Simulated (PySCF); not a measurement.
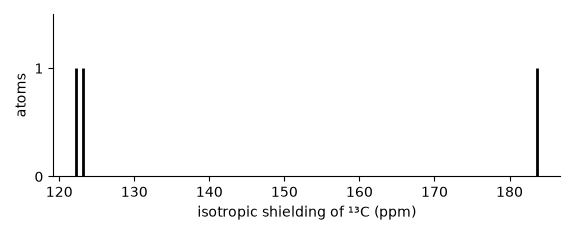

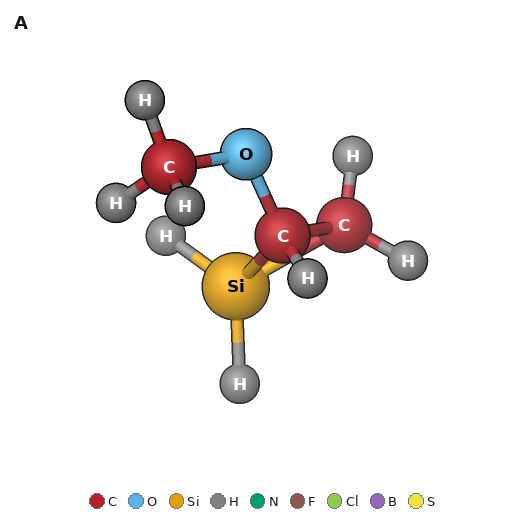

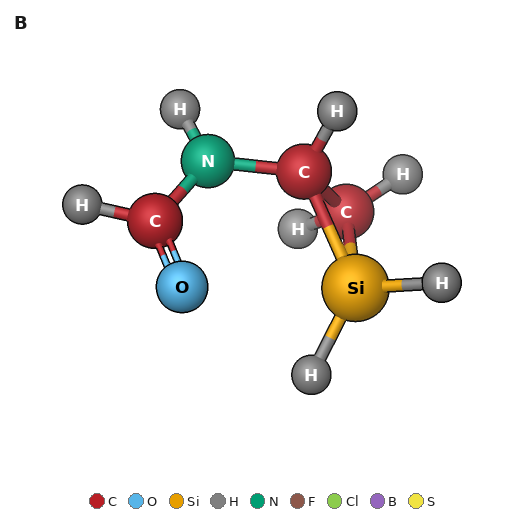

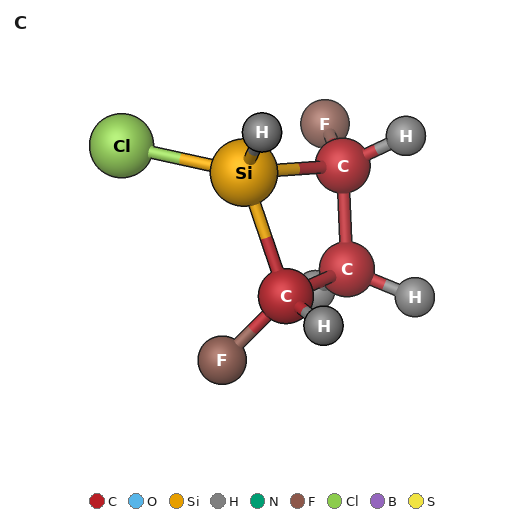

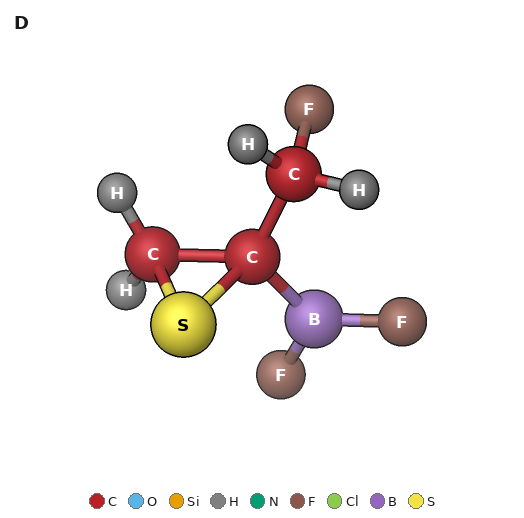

The sticks are computed shieldings of one of the molecules, for one fixed geometry (GFN2-xTB) with near-equal lines merged to their mean. Low shielding means a high chemical shift. Method: GIAO PBE0/pcSseg-1 NMR shielding, non-relativistic, gas phase (PySCF 2.14.0).

Which molecule gives this pattern?

A, `CO[C@@H]1C[SiH2]1`. Its 3 C atoms give lines at 122.3, 123.1, 183.7 ppm.

The geometry is semi-empirical. Around B, Si such bond lengths and angles can be off by a tenth of an ångström or more and by several degrees, and values that hang on the shape move with them.

Cost: 4 timed runs behind this (PBE0/pcSseg-1 NMR shielding; inputs of 12 to 13 atoms) took 11 to 24 s of wall time each, on one thread of Arm Neoverse V2. The hosts were shared with other jobs.
